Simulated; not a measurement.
# What a change does: geometry relaxation on HfB₁₂

System: HfB₁₂, multiplicity 3.
Method of run 1: UKS PBE-D4/def2-SVP.

The geometry: PBE-D4/def2-SVP start. Text and figures count atoms from 1; the logs count them from 0 in places.

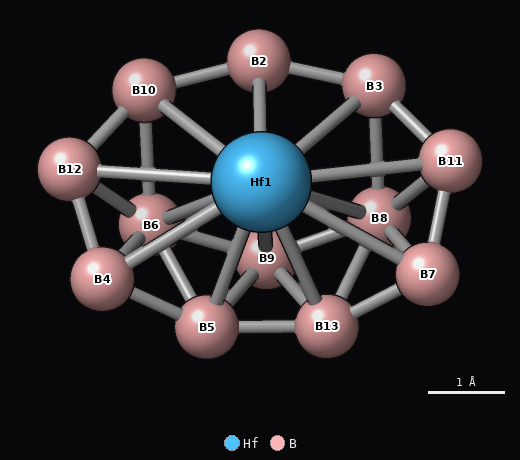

**Figure 1.** The starting structure (ball-and-stick view, seen on its broad side; atoms are numbered from 1 in the order of the input). Sticks mark near contacts. Bond lengths as drawn: B–B 1.55 to 1.85 Å and B–Hf 2.33 to 2.73 Å.

Input file, run 1:
```yaml
crystal:
  periodic: [false, false, false]
  atoms:
    - {symbol: Hf, position_ang: [-0.795689, 0.746918, 0.794296]}
    - {symbol: B, position_ang: [-1.275221, 0.252712, -1.431195]}
    - {symbol: B, position_ang: [-0.310468, 1.480905, -1.551045]}
    - {symbol: B, position_ang: [-0.626753, -1.656558, 1.663528]}
    - {symbol: B, position_ang: [0.778433, -0.969564, 1.288194]}
    - {symbol: B, position_ang: [-0.215683, -1.705701, -0.026238]}
    - {symbol: B, position_ang: [1.512571, 1.892163, 0.479448]}
    - {symbol: B, position_ang: [1.251374, 0.808349, -0.872379]}
    - {symbol: B, position_ang: [1.065096, -0.775488, -0.469605]}
    - {symbol: B, position_ang: [-1.800581, -1.045369, -0.722873]}
    - {symbol: B, position_ang: [0.649640, 2.410091, -0.695007]}
    - {symbol: B, position_ang: [-1.806660, -1.781691, 0.672776]}
    - {symbol: B, position_ang: [1.573930, 0.343244, 0.870109]}
basis:
  gaussian: {orbitals: def2-SVP}
magnetization: {spin_polarized: true, initial_magnetization: 2}
hamiltonian: {xc: pbe, dispersion: d4}
scf: {lower_state_search: "off"}
output: {orbitals: {seedname: orbitals}}
relax: {f_tol: 0.03, max_steps: 70}
```

Command:
```bash
dft run in.yaml --threads 4 --pin off --events-out ev --progress --plain --max-ram 6963MiB
```

Hardware: 4 threads of Arm Neoverse V2, 23 GiB of memory available, shared host.

Output, shortened to warnings, some set-up lines, iterations and results (run 1):
```
[...]
mean field evaluation 1: about -9371.5100 eV, gradient 6.3e1 eV
mean field evaluation 2: about -9077.0857 eV, gradient 2.2e2 eV
mean field evaluation 4: about -9374.4277 eV, gradient 6.7e1 eV
mean field evaluation 8: about -9398.1746 eV, gradient 5.4e0 eV
mean field evaluation 16: about -9398.2574 eV, gradient 1.4e-1 eV
mean field evaluation 32: about -9398.2575 eV, gradient 3.7e-5 eV
relax step   1: F+E_penalty+E_count = -9398.97875186 eV  Δ(F+E_penalty+E_count) = +0.000e0 eV  max|allowed force component| = 9.942e-1 eV/Å  Δτ_max = 0.0000 Å  (33 SCF iters, …
relax step   2: F+E_penalty+E_count = -9399.17868985 eV  Δ(F+E_penalty+E_count) = -1.999e-1 eV  max|allowed force component| = 8.506e-1 eV/Å  Δτ_max = 0.1181 Å  (42 SCF …
relax step   3: F+E_penalty+E_count = -9399.26101204 eV  Δ(F+E_penalty+E_count) = -8.232e-2 eV  max|allowed force component| = 4.261e-1 eV/Å  Δτ_max = 0.0728 Å  (37 SCF …
mean field evaluation 64: about -9398.5672 eV, gradient 3.1e-5 eV
relax step   4: F+E_penalty+E_count = -9399.28279008 eV  Δ(F+E_penalty+E_count) = -2.178e-2 eV  max|allowed force component| = 1.057e-1 eV/Å  Δτ_max = 0.0287 Å  (32 SCF …
relax step   5: F+E_penalty+E_count = -9399.28485248 eV  Δ(F+E_penalty+E_count) = -2.062e-3 eV  max|allowed force component| = 3.790e-2 eV/Å  Δτ_max = 0.0113 Å  (30 SCF …
relax step   6: F+E_penalty+E_count = -9399.28509869 eV  Δ(F+E_penalty+E_count) = -2.462e-4 eV  max|allowed force component| = 1.424e-2 eV/Å  Δτ_max = 0.0046 Å  (29 SCF …
Total energy: -9399.28514272 eV, -345.4173579308 hartree
Atom 0 at    -0.765208     0.706110     0.770693 Å, force     0.004630    -0.002646     0.005470 eV/Å
Atom 1 at    -1.185407     0.174051    -1.561701 Å, force     0.008660    -0.000411     0.010896 eV/Å
Atom 2 at    -0.296883     1.485070    -1.582625 Å, force    -0.006777     0.002469    -0.014244 eV/Å
Atom 3 at    -0.591497    -1.637289     1.713250 Å, force    -0.005338     0.000121    -0.001537 eV/Å
Atom 4 at     0.828132    -1.061335     1.255208 Å, force     0.003105    -0.001357     0.002198 eV/Å
Atom 5 at    -0.270898    -1.677475     0.016355 Å, force     0.003357     0.002689    -0.005152 eV/Å
Atom 6 at     1.469680     1.875187     0.537907 Å, force    -0.004070     0.001980    -0.002369 eV/Å
Atom 7 at     1.210506     0.851974    -0.830429 Å, force     0.000535    -0.003044    -0.001535 eV/Å
Atom 8 at     0.996403    -0.742475    -0.470659 Å, force     0.002953     0.000116     0.003986 eV/Å
Atom 9 at    -1.776095    -1.043959    -0.738961 Å, force    -0.010830    -0.002033    -0.008871 eV/Å
Atom 10 at     0.566029     2.412164    -0.631654 Å, force    -0.000035    -0.003011     0.006885 eV/Å
Atom 11 at    -1.815033    -1.647753     0.725057 Å, force     0.003090     0.005213     0.004094 eV/Å
Atom 12 at     1.630258     0.305742     0.797567 Å, force     0.000721    -0.000085     0.000178 eV/Å
Dipole moment:    -0.316653     0.375231     0.568736 e Å
Checks for a lower state left out: stability, starts, cluster_reference, orbital_swaps, neighbouring_geometries, increment
```

The input of run 2 differs as follows (lines with − go, lines with + come):
```diff
-magnetization: {spin_polarized: true, initial_magnetization: 2}
+magnetization: {spin_polarized: true, initial_magnetization: 4}
```

How does run 2 compare with run 1?

With the same method and basis, run 2 lies 39.9 kcal/mol higher. The HOMO goes from −5.06 to −3.85 eV. The LUMO goes from −4.69 to −5.10 eV. Where the LUMO lies below the HOMO, the two belong to different spins, or the levels aren't filled from the bottom. The dipole moment goes from 3.61 to 2.74 D. On the same kind of shared host run 2 took about 3.4 times as long.

Output, shortened to warnings, some set-up lines, iterations and results (run 2):
```
[...]
mean field evaluation 1: about -9368.3716 eV, gradient 6.4e1 eV
mean field evaluation 2: about -9014.5646 eV, gradient 2.4e2 eV
mean field evaluation 4: about -9356.4759 eV, gradient 8.6e1 eV
mean field evaluation 8: about -9396.2155 eV, gradient 3.9e-1 eV
mean field evaluation 16: about -9396.4723 eV, gradient 1.8e-1 eV
[... 18 lines ...]
relax step  15: F+E_penalty+E_count = -9397.55581094 eV  Δ(F+E_penalty+E_count) = -1.236e-3 eV  max|allowed force component| = 3.000e-2 eV/Å  Δτ_max = 0.0138 Å  (37 SCF …
mean field evaluation 160: about -9396.8427 eV, gradient 1.7e-3 eV
relax step  16: F+E_penalty+E_count = -9397.55621631 eV  Δ(F+E_penalty+E_count) = -4.054e-4 eV  max|allowed force component| = 4.799e-2 eV/Å  Δτ_max = 0.0252 Å  (38 SCF …
relax step  17: F+E_penalty+E_count = -9397.55661439 eV  Δ(F+E_penalty+E_count) = -3.981e-4 eV  max|allowed force component| = 2.618e-2 eV/Å  Δτ_max = 0.0107 Å  (37 SCF …
relax step  18: F+E_penalty+E_count = -9397.55678502 eV  Δ(F+E_penalty+E_count) = -1.706e-4 eV  max|allowed force component| = 2.566e-2 eV/Å  Δτ_max = 0.0062 Å  (40 SCF …
Total energy: -9397.55683053 eV, -345.3538436293 hartree
Atom 0 at    -0.759836     0.726606     0.737749 Å, force     0.025663    -0.016226    -0.015966 eV/Å
Atom 1 at    -1.253979     0.165579    -1.547631 Å, force     0.006829    -0.001610     0.003370 eV/Å
Atom 2 at    -0.268497     1.440205    -1.536294 Å, force    -0.005913    -0.000858    -0.001967 eV/Å
Atom 3 at    -0.620773    -1.669968     1.693295 Å, force     0.006745    -0.002496     0.006887 eV/Å
Atom 4 at     0.785177    -1.031032     1.252614 Å, force    -0.009848     0.005046    -0.000736 eV/Å
Atom 5 at    -0.278850    -1.628304    -0.022173 Å, force    -0.010381     0.012380    -0.000278 eV/Å
Atom 6 at     1.563138     1.943637     0.513328 Å, force     0.005438    -0.006603     0.008655 eV/Å
Atom 7 at     1.254656     0.854390    -0.820421 Å, force    -0.006473     0.007916     0.003026 eV/Å
Atom 8 at     1.047886    -0.734452    -0.455300 Å, force     0.004538    -0.001050     0.007543 eV/Å
Atom 9 at    -1.827993    -1.031527    -0.672340 Å, force    -0.011629    -0.002651    -0.000409 eV/Å
Atom 10 at     0.610897     2.442501    -0.659255 Å, force    -0.005679     0.003774    -0.005381 eV/Å
Atom 11 at    -1.863895    -1.827232     0.711750 Å, force     0.006979     0.004082    -0.004484 eV/Å
Atom 12 at     1.612058     0.349607     0.804686 Å, force    -0.006267    -0.001703    -0.000259 eV/Å
Dipole moment:    -0.223960     0.355412     0.386938 e Å
Checks for a lower state left out: stability, starts, cluster_reference, orbital_swaps, neighbouring_geometries, increment
```

The two runs side by side:

| quantity | run 1 | run 2 |
| --- | --- | --- |
| outcome | converged | converged |
| total energy (hartree) | −345.417358 | −345.353844 |
| HOMO (eV) | −5.06 | −3.85 |
| LUMO (eV) | −4.69 | −5.10 |
| dipole moment (D) | 3.61 | 2.74 |
| ⟨S²⟩ | 2.013 | 6.016 |
| largest force (eV/Å) | 0.016 | 0.034 |
| basis functions | 200 | 200 |
| wall time (shared host) | 36 s | 2 min |
